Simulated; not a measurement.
# SrO: response at fixed volumes

The task, for SrO: find the volume at zero pressure and compute its response at set volumes.

Method: DFT PBEsol, scalar-relativistic, plane waves, PAW.

### 1 The structure to begin with

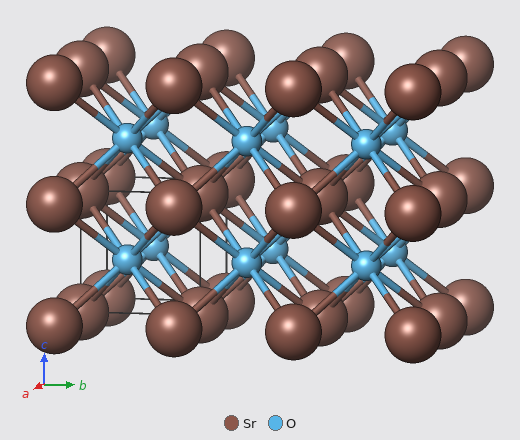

Start, viewed slightly off an axis; strontium brown, oxygen blue. 2×3×2 cells are drawn. Atoms on the faces are drawn again on the opposite ones.

As a file:

```cif
data_structure
_symmetry_space_group_name_H-M 'P 1'
_symmetry_Int_Tables_number 1
_cell_length_a 3.1281
_cell_length_b 3.1281
_cell_length_c 3.1281
_cell_angle_alpha 90.000
_cell_angle_beta 90.000
_cell_angle_gamma 90.000
_cell_volume 30.61
loop_
_atom_site_label
_atom_site_type_symbol
_atom_site_fract_x
_atom_site_fract_y
_atom_site_fract_z
_atom_site_occupancy
Sr1 Sr 0.00000 0.00000 0.00000 1
O1 O 0.50000 0.50000 0.50000 1
```

The cell was made up by rule, so the compound may not exist in this form.

The cell is the ideal cubic caesium chloride prototype; whether it is the stable structure of this composition wasn't checked.

### 2 Coarse point 1 of the search for the rest volume

input.yaml

```yaml
crystal:
  lattice:
    - [3.1280837585, 0.0, 0.0]
    - [0.0, 3.1280837585, 0.0]
    - [0.0, 0.0, 3.1280837585]
  atoms:
    - { symbol: Sr, position: [0.0, 0.0, 0.0] }
    - { symbol: O, position: [0.5, 0.5, 0.5] }
basis:
  ecutwfc: 420
kpoints:
  mp_grid: { grid: [6, 6, 6] }
hamiltonian:
  xc: pbesol
scf:
  occupations: { method: gaussian, width: 0.05 }
output:
  forces: true
  stress: true
  eigenvalues: true
```

Started as:

```
> dft run input.yaml --threads 1 --pin off --max-ram 1228MiB --backend cpu --events-out ev --progress --plain --runs-dir out
```

The program printed:

```text
[... 32 lines left out ...]
SCF 1 converged in 6 iterations: F = -4055.352238 eV  dr2 = 4.96e-10
SCF converged after 6 iterations
Free energy (F): -4055.352238 eV
Harris-Foulkes:  -4055.352238 eV  (|F-HF|=3.99e-10)
Internal energy: -4055.352238 eV  (E = F + TS)
E sigma→0 (E₀):  -4055.352238 eV
Fermi energy:    11.160847 eV
--- Per-component energies (eV) ---
  E_band       = -41.067441
  E_kinetic    = 420.845069
  E_local      = -771.800120  (includes V_loc(G=0)·N_el)
  E_nonlocal   = 251.388296
  E_hartree    = 196.307108
  E_xc         = -246.388697
  E_vxc        = -257.534080  (∫ρ·V_xc dr)
  E_paw        = -2796.228852  (= ΣΔE_a)
  E_vpaw       = -76.583608  (= ΣTr[D̂ρ^β])
  E_aug_tail   = 0.002372  (compensation charges beyond the density's cutoff)
  E_ewald      = -1109.647049
  E_core_change = 0.169635  (= ΣΔE_core)
  E_smearing   = -0.000000  (= −TS)
  E_closure    = 0.000000  (closes the sum)
  Σ components = -4055.352238   (vs F -4055.352238, Δ=0.00e0)
--- Forces (eV/Å), atoms counted from 1 ---
  atom   1  Sr    -0.00000000    -0.00000000     0.00000000
  atom   2  O     -0.00000000    -0.00000000     0.00000000
  max |Σ_I F_I| component: 5.95e-30 eV/Å
--- Stress (GPa, compression-positive) ---
       -4.220453       0.000000       0.000000
        0.000000      -4.220453       0.000000
        0.000000       0.000000      -4.220453
  P = ⅓ Tr σ = -4.2205 GPa (-42.205 kbar)
--- Band table (eV; the first three rows and the last of 20) ---
  k-point 0: bands = ["-23.9028", "-5.7413", "-5.1482", "-5.1482", "-5.1482", "9.7318", "9.7318", "9.7318", "12.5209", "12.5209", "14.1217", "20.2772"]
  k-point 1: bands = ["-23.8514", "-6.4982", "-5.0996", "-5.0996", "-4.6536", "8.7360", "9.6003", "9.6003", "12.7579", "13.7514", "15.2414", "19.8374"]
  k-point 2: bands = ["-23.7460", "-7.4170", "-5.0003", "-5.0003", "-4.1950", "7.3820", "9.3203", "9.3203", "13.3169", "16.0420", "17.6753", "19.2415"]
  k-point 19: bands = ["-23.3208", "-6.2147", "-6.2147", "-6.2147", "-5.0416", "6.9076", "6.9076", "6.9076", "17.9827", "17.9827", "17.9827", "22.8700"]
```

Wall time 0.86 s (1 thread of Arm Neoverse V2, shared host); peak memory 0.25 GiB.

### 3 Seeking zero pressure, try 2

input.yaml, as its differences from that of step 2:

```diff
@@ -2,5 +2,5 @@
   lattice:
-    - [3.1280837585, 0.0, 0.0]
-    - [0.0, 3.1280837585, 0.0]
-    - [0.0, 0.0, 3.1280837585]
+    - [3.0909732035, 0.0, 0.0]
+    - [0.0, 3.0909732035, 0.0]
+    - [0.0, 0.0, 3.0909732035]
   atoms:
```

Started as:

```
> dft run input.yaml --threads 1 --pin off --max-ram 1228MiB --backend cpu --events-out ev --progress --plain --runs-dir out
```

The program printed:

```text
[... 32 lines left out ...]
SCF 1 converged in 6 iterations: F = -4055.370245 eV  dr2 = 7.39e-11
SCF converged after 6 iterations
Free energy (F): -4055.370245 eV
Harris-Foulkes:  -4055.370245 eV  (|F-HF|=4.55e-11)
Internal energy: -4055.370245 eV  (E = F + TS)
E sigma→0 (E₀):  -4055.370245 eV
Fermi energy:    11.606063 eV
--- Per-component energies (eV) ---
  E_band       = -33.289521
  E_kinetic    = 422.150208
  E_local      = -754.008376  (includes V_loc(G=0)·N_el)
  E_nonlocal   = 251.504010
  E_hartree    = 190.946421
  E_xc         = -246.836518
  E_vxc        = -258.136130  (∫ρ·V_xc dr)
  E_paw        = -2796.328422  (= ΣΔE_a)
  E_vpaw       = -76.694367  (= ΣTr[D̂ρ^β])
  E_aug_tail   = 0.002387  (compensation charges beyond the density's cutoff)
  E_ewald      = -1122.969590
  E_core_change = 0.169635  (= ΣΔE_core)
  E_smearing   = -0.000000  (= −TS)
  E_closure    = -0.000000  (closes the sum)
  Σ components = -4055.370245   (vs F -4055.370245, Δ=0.00e0)
--- Forces (eV/Å), atoms counted from 1 ---
  atom   1  Sr    -0.00000000     0.00000000    -0.00000000
  atom   2  O      0.00000000     0.00000000     0.00000000
  max |Σ_I F_I| component: 2.20e-29 eV/Å
--- Stress (GPa, compression-positive) ---
       -1.080678       0.000000       0.000000
        0.000000      -1.080678       0.000000
        0.000000       0.000000      -1.080678
  P = ⅓ Tr σ = -1.0807 GPa (-10.807 kbar)
--- Band table (eV; the first three rows and the last of 20) ---
  k-point 0: bands = ["-23.3738", "-5.3571", "-4.5450", "-4.5450", "-4.5450", "10.2035", "10.2035", "10.2035", "12.9633", "12.9633", "14.9595", "21.0144"]
  k-point 1: bands = ["-23.3153", "-6.0969", "-4.4906", "-4.4906", "-4.0944", "9.1856", "10.0586", "10.0586", "13.2094", "14.2564", "16.0939", "20.5601"]
  k-point 2: bands = ["-23.1950", "-7.0635", "-4.3791", "-4.3791", "-3.6312", "7.7878", "9.7516", "9.7516", "13.7915", "16.6865", "18.5656", "19.9540"]
  k-point 19: bands = ["-22.7130", "-5.7029", "-5.7029", "-5.7029", "-4.6200", "7.2222", "7.2222", "7.2222", "18.6919", "18.6919", "18.6919", "23.8237"]
```

It took 0.8 s on 1 thread of Arm Neoverse V2, shared host; peak memory 0.25 GiB.

### 4 Seeking zero pressure, try 3

input.yaml, as its differences from that of step 3:

```diff
@@ -2,5 +2,5 @@
   lattice:
-    - [3.0909732035, 0.0, 0.0]
-    - [0.0, 3.0909732035, 0.0]
-    - [0.0, 0.0, 3.0909732035]
+    - [3.079557836, 0.0, 0.0]
+    - [0.0, 3.079557836, 0.0]
+    - [0.0, 0.0, 3.079557836]
   atoms:
```

Started as:

```
> dft run input.yaml --threads 1 --pin off --max-ram 1228MiB --backend cpu --events-out ev --progress --plain --runs-dir out
```

The program printed:

```text
[... 32 lines left out ...]
SCF 1 converged in 6 iterations: F = -4055.371729 eV  dr2 = 3.20e-11
SCF converged after 6 iterations
Free energy (F): -4055.371729 eV
Harris-Foulkes:  -4055.371729 eV  (|F-HF|=7.28e-12)
Internal energy: -4055.371729 eV  (E = F + TS)
E sigma→0 (E₀):  -4055.371729 eV
Fermi energy:    11.747119 eV
--- Per-component energies (eV) ---
  E_band       = -30.831176
  E_kinetic    = 422.562931
  E_local      = -748.481025  (includes V_loc(G=0)·N_el)
  E_nonlocal   = 251.550661
  E_hartree    = 189.295708
  E_xc         = -246.977257
  E_vxc        = -258.325286  (∫ρ·V_xc dr)
  E_paw        = -2796.362532  (= ΣΔE_a)
  E_vpaw       = -76.732173  (= ΣTr[D̂ρ^β])
  E_aug_tail   = 0.002386  (compensation charges beyond the density's cutoff)
  E_ewald      = -1127.132237
  E_core_change = 0.169635  (= ΣΔE_core)
  E_smearing   = -0.000000  (= −TS)
  E_closure    = -0.000000  (closes the sum)
  Σ components = -4055.371729   (vs F -4055.371729, Δ=0.00e0)
--- Forces (eV/Å), atoms counted from 1 ---
  atom   1  Sr    -0.00000000     0.00000000    -0.00000000
  atom   2  O     -0.00000000    -0.00000000     0.00000000
  max |Σ_I F_I| component: 3.12e-30 eV/Å
--- Stress (GPa, compression-positive) ---
        0.003407       0.000000       0.000000
        0.000000       0.003407       0.000000
        0.000000       0.000000       0.003407
  P = ⅓ Tr σ = 0.0034 GPa (0.034 kbar)
--- Band table (eV; the first three rows and the last of 20) ---
  k-point 0: bands = ["-23.2080", "-5.2346", "-4.3547", "-4.3547", "-4.3547", "10.3534", "10.3534", "10.3534", "13.1030", "13.1030", "15.2272", "21.2474"]
  k-point 1: bands = ["-23.1472", "-5.9715", "-4.2984", "-4.2984", "-3.9161", "9.3288", "10.2042", "10.2042", "13.3519", "14.4159", "16.3661", "20.7886"]
  k-point 2: bands = ["-23.0219", "-6.9533", "-4.1829", "-4.1829", "-3.4517", "7.9169", "9.8882", "9.8882", "13.9413", "16.8897", "18.8497", "20.1792"]
  k-point 19: bands = ["-22.5209", "-5.5420", "-5.5420", "-5.5420", "-4.4862", "7.3213", "7.3213", "7.3213", "18.9162", "18.9162", "18.9162", "24.1265"]
```

Wall time 0.78 s (1 thread of Arm Neoverse V2, shared host); peak memory 0.25 GiB.

Symmetry fixes shape and atoms, so only the volume is sought, on a coarse mesh:

| try | volume (Å³/atom) | pressure (GPa) |
| --- | --- | --- |
| 1 | 15.304 | -4.22 |
| 2 | 14.766 | -1.08 |
| 3 | 14.603 | 0.00 |

### 5 Single point at 0.948 V0

input.yaml

```yaml
crystal:
  lattice:
    - [3.0252, 0.0, 0.0]
    - [0.0, 3.0252, 0.0]
    - [0.0, 0.0, 3.0252]
  atoms:
    - { symbol: Sr, position: [0.0, 0.0, 0.0] }
    - { symbol: O, position: [0.5, 0.5, 0.5] }
basis:
  ecutwfc: 420
kpoints:
  mp_grid: { grid: [8, 8, 8] }
hamiltonian:
  xc: pbesol
scf:
  occupations: { method: gaussian, width: 0.02 }
output:
  forces: true
  stress: true
  eigenvalues: true
```

Started as:

```
> dft run input.yaml --threads 1 --pin off --max-ram 1228MiB --backend cpu --events-out ev --progress --plain --runs-dir out
```

The program printed:

```text
Warning: RAYON_NUM_THREADS=1 ignored (pool sized by the plan → 1); use --threads N
Engine: dft, aarch64-unknown-linux-gnu
Pseudopotentials: kind: paw
Pseudopotential: Sr, paw, valence charge 10, recommended cutoff 420 eV (normal), Sr.paw
Pseudopotential: O, paw, valence charge 6, recommended cutoff 420 eV (normal), O.paw
Functional definition: PBEsol
  exchange = pbesol_x
  correlation = pbesol_c
Crystal: 2 atoms, lattice volume = 27.686 Å³
Basis set: ecut = 420 eV, 515 PW (Γ), exchange–correlation on 48×48×48 points (8 copies of the dense FFT grid, shifted against one another)
Bands: 12, of which v1, the nominal top of the filled ones, is band 8 counted from 1 (7 counted from 0)
Symmetry: 48 space group operations
Space group: Pm-3m (ITA 221), of the structure as read, at distance tolerance 3.0e-5 Å
k-points: 35 of 512
Non-local potential: Sr, projectors of the file, l = 0: 3, l = 1: 2, l = 2: 2
Non-local potential: O, projectors of the file, l = 0: 2, l = 1: 2, l = 2: 1
PAW form: soft (Blöchl's): semilocal exchange-correlation on the pseudo side does not see the compensation charge
PAW frozen core: Sr, regenerated for the run's functional, and the local potential with it (the file was generated under x = pbe(κ = 0.804, μ = 0.2195149727645171), c = pbe(β = 0.06672455060314922))
PAW frozen core: O, regenerated for the run's functional, and the local potential with it (the file was generated under x = pbe(κ = 0.804, μ = 0.2195149727645171), c = pbe(β = 0.06672455060314922))
PAW one-centre angular grid: Sr, 110 points (default); XC on 64 Gauss nodes
PAW one-centre angular grid: O, 110 points (default); XC on 64 Gauss nodes
Initial density: superposition of atomic densities (neutral atoms: chi_scale 0, normalization atom), corrected by the library's trained network
Initial wavefunctions: pseudopotential atomic-orbital guess
Functional: x = pbesol(κ = 0.804, μ = 0.12345679012345678), c = pbesol(β = 0.046)
SCF iter   1: F=—  HF=-4055.354654 eV  |F-HF|=—  |Δ(HF+E_count)|=         —  Δρ=1.41e-2  dr2=4.52e-2  ethr=1.77e-3  ⟨swp⟩=9.9  Hψ=3356  notcnv=0
preconditioner: auto → none  [insulator: Δε(μ)=2.499 eV  Ē_g=16.583 eV  σ=0.020 eV  W_gap=1.00  n_scr=6 (ndim 8)  ℏωp=26.4 eV  f_vac=0.000  D(μ)=0.00/eV (n_scr^D=0)  ε∞_Penn≈3.5]
SCF iter   2: F=—  HF=-4055.345069 eV  |F-HF|=—  |Δ(HF+E_count)|=   9.59e-3  Δρ=2.36e-3  dr2=1.38e-3  ethr=2.82e-4  ⟨swp⟩=2.4  Hψ=911  notcnv=0
SCF iter   3: F=—  HF=-4055.344951 eV  |F-HF|=—  |Δ(HF+E_count)|=   1.17e-4  Δρ=6.86e-4  dr2=7.16e-5  ethr=8.65e-6  ⟨swp⟩=2.4  Hψ=629  notcnv=0
SCF iter   4: F=—  HF=-4055.344959 eV  |F-HF|=—  |Δ(HF+E_count)|=   8.10e-6  Δρ=8.16e-5  dr2=9.86e-7  ethr=4.47e-7  ⟨swp⟩=2.1  Hψ=562  notcnv=0
iter 5 did not close the SCF: its close was put off for the readings that it lacked (scf_convergence_deferred on its scf_iter line)
SCF iter   5: F=-4055.344959 eV  HF=-4055.344959 eV  |F-HF|=7.18e-10  |Δ(HF+E_count)|=   8.97e-8  Δρ=5.72e-6  dr2=2.47e-9  ethr=6.16e-9  ⟨swp⟩=2.2  Hψ=694  notcnv=0
SCF iter   6: F=-4055.344959 eV  HF=-4055.344959 eV  |F-HF|=4.77e-11  |Δ(HF+E_count)|=   2.69e-9  Δρ=1.07e-6  dr2=9.20e-11  ethr=1.54e-11  ⟨swp⟩=2.2  Hψ=1536  notcnv=0
SCF 1 converged in 6 iterations: F = -4055.344959 eV  dr2 = 9.20e-11
SCF converged after 6 iterations
Free energy (F): -4055.344959 eV
Harris-Foulkes:  -4055.344959 eV  (|F-HF|=4.77e-11)
Internal energy: -4055.344959 eV  (E = F + TS)
E sigma→0 (E₀):  -4055.344959 eV
Fermi energy:    12.446871 eV
--- Per-component energies (eV) ---
  E_band       = -18.687206
  E_kinetic    = 424.706917
  E_local      = -721.805862  (includes V_loc(G=0)·N_el)
  E_nonlocal   = 251.761588
  E_hartree    = 181.423397
  E_xc         = -247.693114
  E_vxc        = -259.285949  (∫ρ·V_xc dr)
  E_paw        = -2796.524968  (= ΣΔE_a)
  E_vpaw       = -76.913100  (= ΣTr[D̂ρ^β])
  E_aug_tail   = 0.002383  (compensation charges beyond the density's cutoff)
  E_ewald      = -1147.384937
  E_core_change = 0.169635  (= ΣΔE_core)
  E_smearing   = -0.000000  (= −TS)
  E_closure    = 0.000000  (closes the sum)
  Σ components = -4055.344959   (vs F -4055.344959, Δ=0.00e0)
--- Forces (eV/Å), atoms counted from 1 ---
  atom   1  Sr    -0.00000000     0.00000000     0.00000000
  atom   2  O      0.00000000     0.00000000     0.00000000
  max |Σ_I F_I| component: 7.30e-30 eV/Å
--- Stress (GPa, compression-positive) ---
        6.033008      -0.000000       0.000000
       -0.000000       6.033008      -0.000000
        0.000000       0.000000       6.033008
  P = ⅓ Tr σ = 6.0330 GPa (60.330 kbar)
--- Band table (eV; the first three rows and the last of 35) ---
  k-point 0: bands = ["-22.3980", "-4.6249", "-3.4161", "-3.4161", "-3.4161", "11.1018", "11.1018", "11.1018", "13.7919", "13.7919", "16.5698", "22.3996"]
  k-point 1: bands = ["-22.3553", "-5.0891", "-3.3773", "-3.3773", "-3.1582", "10.4325", "11.0017", "11.0017", "13.9428", "14.6332", "17.2669", "22.0993"]
  k-point 2: bands = ["-22.2497", "-5.9234", "-3.2818", "-3.2818", "-2.7726", "9.2450", "10.7513", "10.7513", "14.3479", "16.5709", "18.8670", "21.5626"]
  k-point 34: bands = ["-21.5707", "-4.7529", "-4.7529", "-4.7529", "-3.8245", "7.8110", "7.8110", "7.8110", "20.0281", "20.0281", "20.0281", "25.5376"]
```

Run time: 1 s. Hardware: 1 thread of Arm Neoverse V2, shared host; peak memory 0.26 GiB.

### 6 Changed: ecutrho_ratio 9

input.yaml, as its differences from that of step 5:

```diff
@@ -10,2 +10,3 @@
   ecutwfc: 420
+  ecutrho_ratio: 9
 kpoints:
@@ -18,3 +19,3 @@
   forces: true
+  eigenvalues: true
   stress: true
-  eigenvalues: true
```

Started as:

```
> dft run input.yaml --threads 1 --pin off --max-ram 1228MiB --backend cpu --events-out ev --progress --plain --runs-dir out
```

The program printed:

```text
Warning: RAYON_NUM_THREADS=1 ignored (pool sized by the plan → 1); use --threads N
Engine: dft, aarch64-unknown-linux-gnu
Pseudopotentials: kind: paw
Pseudopotential: Sr, paw, valence charge 10, recommended cutoff 420 eV (normal), Sr.paw
Pseudopotential: O, paw, valence charge 6, recommended cutoff 420 eV (normal), O.paw
Functional definition: PBEsol
  exchange = pbesol_x
  correlation = pbesol_c
Crystal: 2 atoms, lattice volume = 27.686 Å³
Basis set: ecut = 420 eV, 515 PW (Γ), exchange–correlation on 64×64×64 points (8 copies of the dense FFT grid, shifted against one another)
Bands: 12, of which v1, the nominal top of the filled ones, is band 8 counted from 1 (7 counted from 0)
Symmetry: 48 space group operations
Space group: Pm-3m (ITA 221), of the structure as read, at distance tolerance 3.0e-5 Å
k-points: 35 of 512
Non-local potential: Sr, projectors of the file, l = 0: 3, l = 1: 2, l = 2: 2
Non-local potential: O, projectors of the file, l = 0: 2, l = 1: 2, l = 2: 1
PAW form: soft (Blöchl's): semilocal exchange-correlation on the pseudo side does not see the compensation charge
PAW frozen core: Sr, regenerated for the run's functional, and the local potential with it (the file was generated under x = pbe(κ = 0.804, μ = 0.2195149727645171), c = pbe(β = 0.06672455060314922))
PAW frozen core: O, regenerated for the run's functional, and the local potential with it (the file was generated under x = pbe(κ = 0.804, μ = 0.2195149727645171), c = pbe(β = 0.06672455060314922))
PAW one-centre angular grid: Sr, 110 points (default); XC on 64 Gauss nodes
PAW one-centre angular grid: O, 110 points (default); XC on 64 Gauss nodes
Initial density: superposition of atomic densities (neutral atoms: chi_scale 0, normalization atom), corrected by the library's trained network
Initial wavefunctions: pseudopotential atomic-orbital guess
Functional: x = pbesol(κ = 0.804, μ = 0.12345679012345678), c = pbesol(β = 0.046)
SCF iter   1: F=—  HF=-4055.354704 eV  |F-HF|=—  |Δ(HF+E_count)|=         —  Δρ=1.41e-2  dr2=4.52e-2  ethr=1.77e-3  ⟨swp⟩=9.9  Hψ=3375  notcnv=0
preconditioner: auto → none  [insulator: Δε(μ)=2.499 eV  Ē_g=16.583 eV  σ=0.020 eV  W_gap=1.00  n_scr=6 (ndim 8)  ℏωp=26.4 eV  f_vac=0.000  D(μ)=0.00/eV (n_scr^D=0)  ε∞_Penn≈3.5]
SCF iter   2: F=—  HF=-4055.345067 eV  |F-HF|=—  |Δ(HF+E_count)|=   9.64e-3  Δρ=2.37e-3  dr2=1.39e-3  ethr=2.82e-4  ⟨swp⟩=2.3  Hψ=906  notcnv=0
SCF iter   3: F=—  HF=-4055.344945 eV  |F-HF|=—  |Δ(HF+E_count)|=   1.21e-4  Δρ=6.87e-4  dr2=7.02e-5  ethr=8.69e-6  ⟨swp⟩=2.3  Hψ=623  notcnv=0
SCF iter   4: F=—  HF=-4055.344959 eV  |F-HF|=—  |Δ(HF+E_count)|=   1.35e-5  Δρ=7.53e-5  dr2=8.71e-7  ethr=4.39e-7  ⟨swp⟩=2.0  Hψ=563  notcnv=0
iter 5 did not close the SCF: its close was put off for the readings that it lacked (scf_convergence_deferred on its scf_iter line)
SCF iter   5: F=-4055.344959 eV  HF=-4055.344959 eV  |F-HF|=9.61e-10  |Δ(HF+E_count)|=   6.00e-8  Δρ=5.33e-6  dr2=1.69e-9  ethr=5.44e-9  ⟨swp⟩=2.2  Hψ=685  notcnv=0
SCF iter   6: F=-4055.344959 eV  HF=-4055.344959 eV  |F-HF|=1.77e-11  |Δ(HF+E_count)|=   2.72e-9  Δρ=1.03e-6  dr2=8.80e-11  ethr=1.06e-11  ⟨swp⟩=2.0  Hψ=1482  notcnv=0
SCF 1 converged in 6 iterations: F = -4055.344959 eV  dr2 = 8.80e-11
SCF converged after 6 iterations
Free energy (F): -4055.344959 eV
Harris-Foulkes:  -4055.344959 eV  (|F-HF|=1.77e-11)
Internal energy: -4055.344959 eV  (E = F + TS)
E sigma→0 (E₀):  -4055.344959 eV
Fermi energy:    12.446870 eV
--- Per-component energies (eV) ---
  E_band       = -18.687212
  E_kinetic    = 424.706922
  E_local      = -721.803523  (includes V_loc(G=0)·N_el)
  E_nonlocal   = 251.761594
  E_hartree    = 181.423393
  E_xc         = -247.693119
  E_vxc        = -259.285950  (∫ρ·V_xc dr)
  E_paw        = -2796.524967  (= ΣΔE_a)
  E_vpaw       = -76.913097  (= ΣTr[D̂ρ^β])
  E_aug_tail   = 0.000042  (compensation charges beyond the density's cutoff)
  E_ewald      = -1147.384937
  E_core_change = 0.169635  (= ΣΔE_core)
  E_smearing   = -0.000000  (= −TS)
  E_closure    = -0.000000  (closes the sum)
  Σ components = -4055.344959   (vs F -4055.344959, Δ=0.00e0)
--- Forces (eV/Å), atoms counted from 1 ---
  atom   1  Sr    -0.00000000    -0.00000000     0.00000000
  atom   2  O      0.00000000    -0.00000000    -0.00000000
  max |Σ_I F_I| component: 1.26e-29 eV/Å
--- Stress (GPa, compression-positive) ---
        6.033020      -0.000000       0.000000
       -0.000000       6.033020       0.000000
        0.000000      -0.000000       6.033020
  P = ⅓ Tr σ = 6.0330 GPa (60.330 kbar)
--- Band table (eV; the first three rows and the last of 35) ---
  k-point 0: bands = ["-22.3980", "-4.6249", "-3.4161", "-3.4161", "-3.4161", "11.1018", "11.1018", "11.1018", "13.7919", "13.7919", "16.5698", "22.3996"]
  k-point 1: bands = ["-22.3553", "-5.0891", "-3.3773", "-3.3773", "-3.1582", "10.4325", "11.0017", "11.0017", "13.9428", "14.6332", "17.2669", "22.0993"]
  k-point 2: bands = ["-22.2497", "-5.9234", "-3.2818", "-3.2818", "-2.7726", "9.2450", "10.7513", "10.7513", "14.3479", "16.5709", "18.8670", "21.5626"]
  k-point 34: bands = ["-21.5707", "-4.7529", "-4.7529", "-4.7529", "-3.8245", "7.8110", "7.8110", "7.8110", "20.0281", "20.0281", "20.0281", "25.5376"]
```

Wall time 1.1 s (1 thread of Arm Neoverse V2, shared host); peak memory 0.28 GiB.

| run | ending | energy change | pressure (GPa) | gap (eV) | force (eV/Å) | cycles | time |
| --- | --- | --- | --- | --- | --- | --- | --- |
| step 5 | converged | 0 | 6.0 | 2.69 | 0.00 | 6 | 1 s |
| variant | converged | 0.0 meV/atom | 6.0 | 2.69 | 0.00 | 6 | 1.1 s |

Changing the numerical grids leaves the energy as it was (0.0 meV/atom).

(Part 1 of 2 ends here.)
